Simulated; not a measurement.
**Geometry relaxation of Zn₃₀CaSe₃₂ (part 1 of 2)**

- system: Zn₃₀CaSe₃₂ (defect cell, 63 atoms in the cell)
- method: DFT, PBEsol, PAW, plane waves

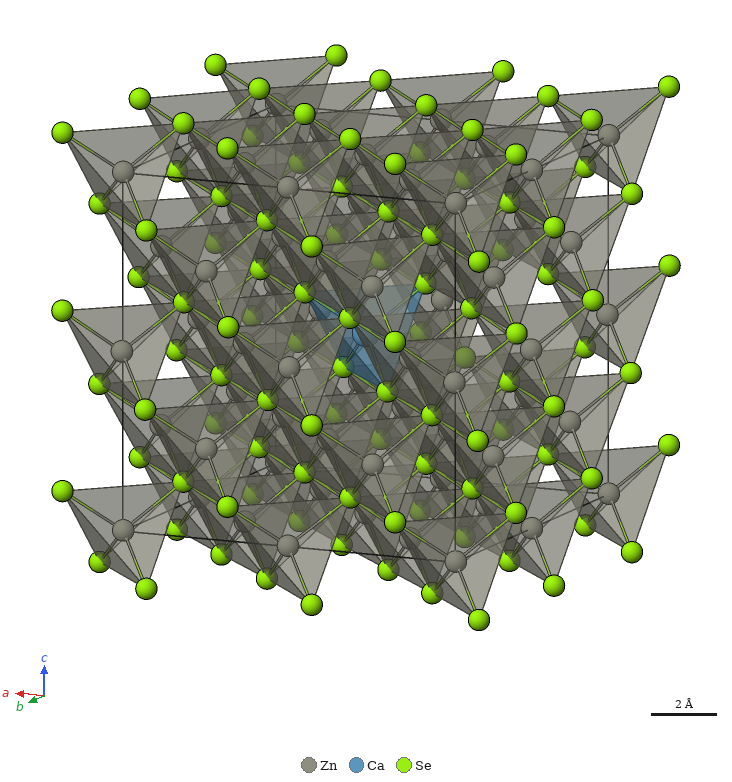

The input geometry (polyhedral view of the cell of the calculation, seen at an oblique angle; polyhedra are completed across the faces of the cell). An atom can appear more than once, as a periodic image.

Key numbers

| quantity | value |
| --- | --- |
| outcome | converged |
| electrons treated | 882 |
| free energy | −273836.9538 eV |
| Fermi energy | 6.753 eV |
| largest force (length of the vector) at the end | 0.015 eV/Å |
| hardware | 1 × NVIDIA H100 80GB HBM3, 4 threads of AMD EPYC, 41 GiB of memory available, shared host |
| wall time | 16 s (CPU time 21 s) |
| peak memory | 1.6 GiB |

Remarks

The k-point mesh is coarse for a cell of this size, so the results may not be converged.

Input
```yaml
crystal:
  lattice:
    - [11.266746, 0.000000, 0.000000]
    - [0.000000, 11.266746, 0.000000]
    - [0.000000, 0.000000, 11.266746]
  atoms:
    - { symbol: Zn, position: [0.998004, 0.001094, 0.002492] }
    - { symbol: Zn, position: [0.001175, 0.003202, 0.502063] }
    - { symbol: Zn, position: [0.000324, 0.498915, 0.000126] }
    - { symbol: Zn, position: [0.001404, 0.501693, 0.498883] }
    - { symbol: Zn, position: [0.504004, 0.998099, 0.001906] }
    - { symbol: Zn, position: [0.500422, 0.998532, 0.499841] }
    - { symbol: Zn, position: [0.499902, 0.499401, 0.999210] }
    - { symbol: Zn, position: [0.251041, 0.250455, 0.997830] }
    - { symbol: Zn, position: [0.249615, 0.752259, 0.998091] }
    - { symbol: Zn, position: [0.250076, 0.750458, 0.500438] }
    - { symbol: Zn, position: [0.749104, 0.251377, 0.998182] }
    - { symbol: Zn, position: [0.751862, 0.250769, 0.498975] }
    - { symbol: Zn, position: [0.748111, 0.749008, 0.000622] }
    - { symbol: Zn, position: [0.750302, 0.750332, 0.498658] }
    - { symbol: Zn, position: [0.249481, 0.997767, 0.250396] }
    - { symbol: Zn, position: [0.249605, 0.999857, 0.747610] }
    - { symbol: Zn, position: [0.248322, 0.499869, 0.252251] }
    - { symbol: Zn, position: [0.249818, 0.500986, 0.750789] }
    - { symbol: Zn, position: [0.748749, 0.000788, 0.251250] }
    - { symbol: Zn, position: [0.748164, 0.000663, 0.747186] }
    - { symbol: Zn, position: [0.746232, 0.502965, 0.247631] }
    - { symbol: Zn, position: [0.749617, 0.498135, 0.749404] }
    - { symbol: Zn, position: [0.001660, 0.247542, 0.249066] }
    - { symbol: Zn, position: [0.996990, 0.248308, 0.751123] }
    - { symbol: Zn, position: [0.001343, 0.749638, 0.247940] }
    - { symbol: Zn, position: [0.998354, 0.750575, 0.747506] }
    - { symbol: Zn, position: [0.503472, 0.249572, 0.247653] }
    - { symbol: Zn, position: [0.498090, 0.251449, 0.752158] }
    - { symbol: Zn, position: [0.498264, 0.749264, 0.251956] }
    - { symbol: Zn, position: [0.501808, 0.747543, 0.748155] }
    - { symbol: Ca, position: [0.498629, 0.499953, 0.502079] }
    - { symbol: Se, position: [0.123844, 0.124446, 0.124322] }
    - { symbol: Se, position: [0.123265, 0.126444, 0.628106] }
    - { symbol: Se, position: [0.120953, 0.625474, 0.124770] }
    - { symbol: Se, position: [0.125418, 0.623599, 0.626607] }
    - { symbol: Se, position: [0.627272, 0.125528, 0.123969] }
    - { symbol: Se, position: [0.625374, 0.124882, 0.625071] }
    - { symbol: Se, position: [0.626422, 0.624200, 0.125063] }
    - { symbol: Se, position: [0.626537, 0.622017, 0.627146] }
    - { symbol: Se, position: [0.375619, 0.374000, 0.123939] }
    - { symbol: Se, position: [0.378463, 0.372354, 0.626163] }
    - { symbol: Se, position: [0.373956, 0.874469, 0.124571] }
    - { symbol: Se, position: [0.375546, 0.873779, 0.625255] }
    - { symbol: Se, position: [0.877193, 0.375776, 0.126883] }
    - { symbol: Se, position: [0.873980, 0.375147, 0.623727] }
    - { symbol: Se, position: [0.874925, 0.875851, 0.125163] }
    - { symbol: Se, position: [0.874433, 0.872785, 0.625224] }
    - { symbol: Se, position: [0.374870, 0.123576, 0.372688] }
    - { symbol: Se, position: [0.374411, 0.124454, 0.872209] }
    - { symbol: Se, position: [0.375421, 0.628887, 0.373687] }
    - { symbol: Se, position: [0.372981, 0.626592, 0.875862] }
    - { symbol: Se, position: [0.875404, 0.124687, 0.373220] }
    - { symbol: Se, position: [0.872028, 0.123708, 0.873455] }
    - { symbol: Se, position: [0.876352, 0.624223, 0.374716] }
    - { symbol: Se, position: [0.875250, 0.625845, 0.874774] }
    - { symbol: Se, position: [0.125683, 0.375289, 0.375411] }
    - { symbol: Se, position: [0.125003, 0.374103, 0.874614] }
    - { symbol: Se, position: [0.128302, 0.874394, 0.375664] }
    - { symbol: Se, position: [0.125334, 0.878548, 0.879932] }
    - { symbol: Se, position: [0.623811, 0.375617, 0.372574] }
    - { symbol: Se, position: [0.627202, 0.379000, 0.876227] }
    - { symbol: Se, position: [0.621446, 0.874981, 0.375084] }
    - { symbol: Se, position: [0.625199, 0.872177, 0.875849] }
  symmetry: { detect: false }
kpoints:
  mp_grid: { grid: [1, 1, 1], shift: [0.25, 0.25, 0.25] }
hamiltonian:
  xc: pbesol
scf:
  occupations: { method: fermi_dirac, width: 0.01 }
relax:
  f_tol: 0.03
  max_steps: 80
  escape_saddle: false
  adjacent_minimum: "off"
output:
  forces: true
  eigenvalues: true
  populations: true
  write_density: true
  write_potential: true
  elf: true
  volumetric_format: npy
```

Launch command:
```bash
dft run in.yaml --threads 4 --pin off --max-ram 38950MiB --runs-dir r --events-out ev --progress --plain --backend cuda --devices 0, --max-vram 37GiB
```

What the program printed
```
Pseudopotentials: kind: paw
Functional definition: PBEsol
  exchange = pbesol_x
  correlation = pbesol_c
Crystal: 63 atoms, lattice volume = 1430.196 Å³
Basis set: ecut = 420 eV, 28017 PW (Γ), exchange–correlation on 160×160×160 points (8 copies of the dense FFT grid, shifted against one another)
Bands: 530, of which v1, the nominal top of the filled ones, is band 441 counted from 1 (440 counted from 0)
Symmetry: 1 space group operations
k-points: 1
Non-local potential: Zn, projectors of the file, l = 0: 2, l = 1: 2, l = 2: 3, l = 3: 1
Non-local potential: Ca, projectors of the file, l = 0: 3, l = 1: 2, l = 2: 2
Non-local potential: Se, projectors of the file, l = 0: 2, l = 1: 2, l = 2: 3, l = 3: 1
PAW form: soft (Blöchl's): semilocal exchange-correlation on the pseudo side does not see the compensation charge
PAW frozen core: Zn, regenerated for the run's functional, and the local potential with it (the file was generated under x = pbe(κ = 0.804, μ = 0.2195149727645171), c = pbe(β = 0.06672455060314922))
PAW frozen core: Ca, regenerated for the run's functional, and the local potential with it (the file was generated under x = pbe(κ = 0.804, μ = 0.2195149727645171), c = pbe(β = 0.06672455060314922))
PAW frozen core: Se, regenerated for the run's functional, and the local potential with it (the file was generated under x = pbe(κ = 0.804, μ = 0.2195149727645171), c = pbe(β = 0.06672455060314922))
PAW one-centre angular grid: Zn, 590 points (default); XC on 64 Gauss nodes
PAW one-centre angular grid: Ca, 110 points (default); XC on 64 Gauss nodes
PAW one-centre angular grid: Se, 590 points (default); XC on 64 Gauss nodes
Initial density: superposition of atomic densities (neutral atoms: chi_scale 0, normalization atom), corrected by the library's trained network
Initial wavefunctions: pseudopotential atomic-orbital guess
Functional: x = pbesol(κ = 0.804, μ = 0.12345679012345678), c = pbesol(β = 0.046)
SCF iter   1: F=—  HF=-273835.183493 eV  |F-HF|=—  |Δ(HF+E_count)|=         —  Δρ=6.21e-3  dr2=1.59e0  ethr=1.77e-3  ⟨swp⟩=6.0  Hψ=2084  notcnv=0  defer=13
preconditioner: auto → LDOS  [metal: Δε(μ)=0.003 eV  Ē_g=10.994 eV  σ=0.010 eV  W_gap=0.09  n_scr=388 (ndim 8)  ℏωp=23.2 eV  f_vac=0.115  D(μ)=99.27/eV (n_scr^D=1044)  β→1.0]
SCF iter   2: F=—  HF=-273835.131902 eV  |F-HF|=—  |Δ(HF+E_count)|=   5.16e-2  Δρ=6.52e-3  dr2=1.21e0  ethr=1.80e-4  ⟨swp⟩=2.0  Hψ=860  notcnv=0  defer=84
SCF iter   3: F=—  HF=-273835.037264 eV  |F-HF|=—  |Δ(HF+E_count)|=   9.46e-2  Δρ=4.22e-3  dr2=9.87e-1  ethr=1.37e-4  ⟨swp⟩=2.0  Hψ=696  notcnv=0  defer=84
SCF iter   4: F=—  HF=-273835.006314 eV  |F-HF|=—  |Δ(HF+E_count)|=   3.10e-2  Δρ=3.76e-3  dr2=8.10e-1  ethr=1.12e-4  ⟨swp⟩=2.0  Hψ=449  notcnv=0  defer=84
SCF iter   5: F=—  HF=-273834.955507 eV  |F-HF|=—  |Δ(HF+E_count)|=   5.08e-2  Δρ=3.00e-3  dr2=4.51e-1  ethr=9.18e-5  ⟨swp⟩=2.0  Hψ=452  notcnv=0  defer=84
SCF iter   6: F=—  HF=-273834.927585 eV  |F-HF|=—  |Δ(HF+E_count)|=   2.79e-2  Δρ=2.27e-3  dr2=2.39e-1  ethr=5.11e-5  ⟨swp⟩=3.0  Hψ=727  notcnv=0  defer=83
SCF iter   7: F=—  HF=-273834.917155 eV  |F-HF|=—  |Δ(HF+E_count)|=   1.04e-2  Δρ=1.80e-3  dr2=1.57e-1  ethr=2.71e-5  ⟨swp⟩=2.0  Hψ=558  notcnv=0  defer=83
SCF iter   8: F=—  HF=-273834.902802 eV  |F-HF|=—  |Δ(HF+E_count)|=   1.44e-2  Δρ=1.23e-3  dr2=7.37e-2  ethr=1.78e-5  ⟨swp⟩=2.0  Hψ=561  notcnv=0  defer=83
SCF iter   9: F=—  HF=-273834.896058 eV  |F-HF|=—  |Δ(HF+E_count)|=   6.74e-3  Δρ=8.34e-4  dr2=3.14e-2  ethr=8.35e-6  ⟨swp⟩=2.0  Hψ=491  notcnv=0  defer=83
SCF iter  10: F=—  HF=-273834.893775 eV  |F-HF|=—  |Δ(HF+E_count)|=   2.28e-3  Δρ=6.35e-4  dr2=1.35e-2  ethr=3.57e-6  ⟨swp⟩=2.0  Hψ=696  notcnv=0  defer=83
SCF iter  11: F=—  HF=-273834.888012 eV  |F-HF|=—  |Δ(HF+E_count)|=   5.76e-3  Δρ=3.96e-4  dr2=6.20e-3  ethr=1.54e-6  ⟨swp⟩=2.0  Hψ=781  notcnv=0  defer=83
SCF iter  12: F=—  HF=-273834.886967 eV  |F-HF|=—  |Δ(HF+E_count)|=   1.04e-3  Δρ=2.64e-4  dr2=2.32e-3  ethr=7.02e-7  ⟨swp⟩=2.0  Hψ=687  notcnv=0  defer=83
SCF iter  13: F=—  HF=-273834.886717 eV  |F-HF|=—  |Δ(HF+E_count)|=   2.50e-4  Δρ=1.72e-4  dr2=9.89e-4  ethr=2.63e-7  ⟨swp⟩=2.0  Hψ=728  notcnv=0  defer=83
SCF iter  14: F=—  HF=-273834.886567 eV  |F-HF|=—  |Δ(HF+E_count)|=   1.50e-4  Δρ=1.21e-4  dr2=4.20e-4  ethr=1.12e-7  ⟨swp⟩=2.0  Hψ=693  notcnv=0  defer=83
SCF iter  15: F=—  HF=-273834.886499 eV  |F-HF|=—  |Δ(HF+E_count)|=   6.85e-5  Δρ=7.42e-5  dr2=1.68e-4  ethr=4.77e-8  ⟨swp⟩=2.0  Hψ=692  notcnv=0  defer=83
SCF iter  16: F=—  HF=-273834.886479 eV  |F-HF|=—  |Δ(HF+E_count)|=   1.92e-5  Δρ=4.93e-5  dr2=8.66e-5  ethr=1.91e-8  ⟨swp⟩=2.0  Hψ=728  notcnv=0  defer=83
SCF iter  17: F=—  HF=-273834.886472 eV  |F-HF|=—  |Δ(HF+E_count)|=   7.82e-6  Δρ=3.46e-5  dr2=4.86e-5  ethr=9.82e-9  ⟨swp⟩=2.0  Hψ=693  notcnv=0  defer=83
SCF iter  18: F=—  HF=-273834.886468 eV  |F-HF|=—  |Δ(HF+E_count)|=   3.33e-6  Δρ=2.71e-5  dr2=3.07e-5  ethr=5.51e-9  ⟨swp⟩=2.0  Hψ=559  notcnv=0  defer=83
SCF iter  19: F=-273834.886449 eV  HF=-273834.886466 eV  |F-HF|=1.67e-5  |Δ(HF+E_count)|=   2.59e-6  Δρ=2.12e-5  dr2=1.81e-5  ethr=2.55e-9  ⟨swp⟩=16.0  Hψ=5626  notcnv=0
SCF 1 converged in 19 iterations: F = -273834.886449 eV  dr2 = 1.81e-5
relax step   1: F+E_penalty+E_count = -273834.88644899 eV  Δ(F+E_penalty+E_count) = +0.000e0 eV  max|allowed force component| = 2.056e0 eV/Å  Δτ_max = 0.0000 Å  (19 SCF iters, dr2 threshold 2.25e-5 eV, accepted)
Initial density: handed on by an earlier stage of this run
Initial wavefunctions: those handed on with the density
preconditioner: auto → LDOS  [insulator: Δε(μ)=0.052 eV  Ē_g=11.047 eV  σ=0.010 eV  W_gap=0.86  n_scr=388 (ndim 8)  ℏωp=23.2 eV  f_vac=0.103  D(μ)=25.73/eV (n_scr^D=146)  ε∞_Penn≈5.4  β→1.0]
relax step   2: F+E_penalty+E_count = -273836.30816320 eV  Δ(F+E_penalty+E_count) = -1.422e0 eV  max|allowed force component| = 1.020e0 eV/Å  Δτ_max = 0.1948 Å  (13 SCF iters, dr2 threshold 1.00e-4 eV, accepted)
preconditioner: auto → LDOS  [insulator: Δε(μ)=0.063 eV  Ē_g=11.034 eV  σ=0.010 eV  W_gap=0.92  n_scr=388 (ndim 8)  ℏωp=23.2 eV  f_vac=0.102  D(μ)=16.00/eV (n_scr^D=80)  ε∞_Penn≈5.4  β→1.0]
relax step   3: F+E_penalty+E_count = -273836.76056180 eV  Δ(F+E_penalty+E_count) = -4.524e-1 eV  max|allowed force component| = 4.308e-1 eV/Å  Δτ_max = 0.1947 Å  (12 SCF iters, dr2 threshold 6.50e-5 eV, accepted)
preconditioner: auto → LDOS  [insulator: Δε(μ)=0.078 eV  Ē_g=11.013 eV  σ=0.010 eV  W_gap=0.96  n_scr=388 (ndim 8)  ℏωp=23.2 eV  f_vac=0.101  D(μ)=7.61/eV (n_scr^D=26)  ε∞_Penn≈5.5  β→1.0]
relax step   4: F+E_penalty+E_count = -273836.89930393 eV  Δ(F+E_penalty+E_count) = -1.387e-1 eV  max|allowed force component| = 1.456e-1 eV/Å  Δτ_max = 0.1978 Å  (11 SCF iters, dr2 threshold 3.31e-5 eV, accepted)
preconditioner: auto → LDOS  [insulator: Δε(μ)=0.092 eV  Ē_g=10.994 eV  σ=0.010 eV  W_gap=0.98  n_scr=388 (ndim 8)  ℏωp=23.2 eV  f_vac=0.100  D(μ)=3.88/eV (n_scr^D=6)  ε∞_Penn≈5.5  β→1.0]
relax step   5: F+E_penalty+E_count = -273836.93820918 eV  Δ(F+E_penalty+E_count) = -3.891e-2 eV  max|allowed force component| = 8.448e-2 eV/Å  Δτ_max = 0.1780 Å  (12 SCF iters, dr2 threshold 2.42e-6 eV, accepted)
preconditioner: auto → LDOS  [insulator: Δε(μ)=0.053 eV  Ē_g=10.998 eV  σ=0.010 eV  W_gap=0.87  n_scr=388 (ndim 8)  ℏωp=23.2 eV  f_vac=0.100  D(μ)=24.46/eV (n_scr^D=122)  ε∞_Penn≈5.5  β→1.0]
relax step   6: F+E_penalty+E_count = -273836.94943044 eV  Δ(F+E_penalty+E_count) = -1.122e-2 eV  max|allowed force component| = 4.279e-2 eV/Å  Δτ_max = 0.0465 Å  (13 SCF iters, accepted)
preconditioner: auto → LDOS  [insulator: Δε(μ)=0.065 eV  Ē_g=10.988 eV  σ=0.010 eV  W_gap=0.93  n_scr=388 (ndim 8)  ℏωp=23.2 eV  f_vac=0.100  D(μ)=14.43/eV (n_scr^D=56)  ε∞_Penn≈5.5  β→1.0]
relax step   7: F+E_penalty+E_count = -273836.95018922 eV  Δ(F+E_penalty+E_count) = -7.588e-4 eV  max|allowed force component| = 4.662e-2 eV/Å  Δτ_max = 0.1175 Å  (12 SCF iters, accepted)
preconditioner: auto → LDOS  [insulator: Δε(μ)=0.043 eV  Ē_g=10.991 eV  σ=0.010 eV  W_gap=0.79  n_scr=388 (ndim 8)  ℏωp=23.2 eV  f_vac=0.100  D(μ)=37.27/eV (n_scr^D=250)  ε∞_Penn≈5.5  β→1.0]
SCF iter   8: F=—  HF=-273836.953429 eV  |F-HF|=—  |Δ(HF+E_count)|=   2.17e-6  Δρ=1.25e-5  dr2=6.98e-6  ethr=2.06e-9  ⟨swp⟩=2.0  Hψ=679  notcnv=0  defer=84
SCF iter   9: F=—  HF=-273836.953428 eV  |F-HF|=—  |Δ(HF+E_count)|=   9.67e-7  Δρ=7.55e-6  dr2=2.14e-6  ethr=7.92e-10  ⟨swp⟩=2.0  Hψ=692  notcnv=0  defer=84
SCF iter  10: F=—  HF=-273836.953428 eV  |F-HF|=—  |Δ(HF+E_count)|=   2.95e-7  Δρ=4.00e-6  dr2=5.07e-7  ethr=2.42e-10  ⟨swp⟩=2.0  Hψ=693  notcnv=0  defer=84
SCF iter  11: F=—  HF=-273836.953427 eV  |F-HF|=—  |Δ(HF+E_count)|=   7.87e-8  Δρ=1.85e-6  dr2=1.30e-7  ethr=5.75e-11  ⟨swp⟩=2.0  Hψ=692  notcnv=0  defer=84
SCF iter  12: F=-273836.953427 eV  HF=-273836.953427 eV  |F-HF|=3.74e-8  |Δ(HF+E_count)|=   1.82e-8  Δρ=1.05e-6  dr2=4.13e-8  ethr=1.13e-11  ⟨swp⟩=16.0  Hψ=4381  notcnv=0
SCF 8 converged in 12 iterations: F = -273836.953427 eV  dr2 = 4.13e-8
  greatest PAW one-centre occupation: 1.000 electrons in one spin orbital (limit 2), on the Se atom at site 32 (counted from 0), in its partial waves of l = 2
relax step   8: F+E_penalty+E_count = -273836.95342738 eV  Δ(F+E_penalty+E_count) = -3.238e-3 eV  max|allowed force component| = 3.110e-2 eV/Å  Δτ_max = 0.0211 Å  (12 SCF iters, accepted)
SCF iter   1: F=—  HF=-273836.954892 eV  |F-HF|=—  |Δ(HF+E_count)|=         —  Δρ=7.41e-4  dr2=7.68e-3  ethr=6.54e-6  ⟨swp⟩=4.0  Hψ=967  notcnv=0  defer=84
preconditioner: auto → LDOS  [insulator: Δε(μ)=0.049 eV  Ē_g=10.990 eV  σ=0.010 eV  W_gap=0.84  n_scr=388 (ndim 8)  ℏωp=23.2 eV  f_vac=0.100  D(μ)=29.40/eV (n_scr^D=170)  ε∞_Penn≈5.5  β→1.0]
SCF iter   2: F=—  HF=-273836.954586 eV  |F-HF|=—  |Δ(HF+E_count)|=   3.05e-4  Δρ=5.25e-4  dr2=5.96e-3  ethr=8.70e-7  ⟨swp⟩=2.0  Hψ=946  notcnv=0  defer=84
SCF iter   3: F=—  HF=-273836.953659 eV  |F-HF|=—  |Δ(HF+E_count)|=   9.27e-4  Δρ=7.28e-5  dr2=1.62e-4  ethr=6.75e-7  ⟨swp⟩=2.0  Hψ=762  notcnv=0  defer=84
SCF iter   4: F=—  HF=-273836.952399 eV  |F-HF|=—  |Δ(HF+E_count)|=   1.26e-3  Δρ=4.60e-5  dr2=5.96e-5  ethr=1.84e-8  ⟨swp⟩=2.0  Hψ=757  notcnv=0  defer=84
SCF iter   5: F=—  HF=-273836.953854 eV  |F-HF|=—  |Δ(HF+E_count)|=   1.45e-3  Δρ=2.29e-5  dr2=2.40e-5  ethr=6.75e-9  ⟨swp⟩=2.0  Hψ=726  notcnv=0  defer=84
SCF iter   6: F=—  HF=-273836.953852 eV  |F-HF|=—  |Δ(HF+E_count)|=   1.66e-6  Δρ=1.63e-5  dr2=1.16e-5  ethr=2.73e-9  ⟨swp⟩=2.0  Hψ=648  notcnv=0  defer=84
SCF iter   7: F=—  HF=-273836.953851 eV  |F-HF|=—  |Δ(HF+E_count)|=   1.26e-6  Δρ=9.67e-6  dr2=3.99e-6  ethr=1.31e-9  ⟨swp⟩=2.0  Hψ=647  notcnv=0  defer=84
SCF iter   8: F=—  HF=-273836.953850 eV  |F-HF|=—  |Δ(HF+E_count)|=   4.19e-7  Δρ=5.99e-6  dr2=1.29e-6  ethr=4.53e-10  ⟨swp⟩=2.0  Hψ=726  notcnv=0  defer=84
SCF iter   9: F=—  HF=-273836.953850 eV  |F-HF|=—  |Δ(HF+E_count)|=   1.84e-7  Δρ=3.57e-6  dr2=4.23e-7  ethr=1.46e-10  ⟨swp⟩=2.0  Hψ=691  notcnv=0  defer=84
SCF iter  10: F=—  HF=-273836.953850 eV  |F-HF|=—  |Δ(HF+E_count)|=   6.14e-8  Δρ=2.11e-6  dr2=1.29e-7  ethr=4.80e-11  ⟨swp⟩=2.0  Hψ=693  notcnv=0  defer=84
SCF iter  11: F=-273836.953850 eV  HF=-273836.953850 eV  |F-HF|=2.93e-8  |Δ(HF+E_count)|=   1.85e-8  Δρ=1.06e-6  dr2=3.19e-8  ethr=1.13e-11  ⟨swp⟩=16.0  Hψ=4479  notcnv=0
SCF 9 converged in 11 iterations: F = -273836.953850 eV  dr2 = 3.19e-8
relax step   9: F+E_penalty+E_count = -273836.95384987 eV  Δ(F+E_penalty+E_count) = -4.225e-4 eV  max|allowed force component| = 1.305e-2 eV/Å  Δτ_max = 0.0281 Å  (11 SCF iters, accepted)
```

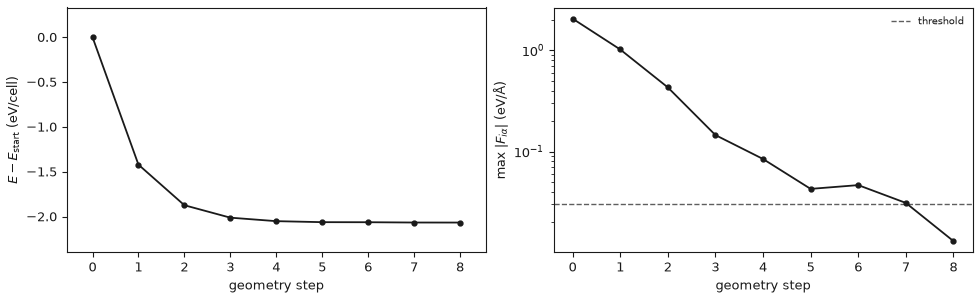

Progress of the relaxation, step by step (the first geometry is step 0 here and step 1 in the log).
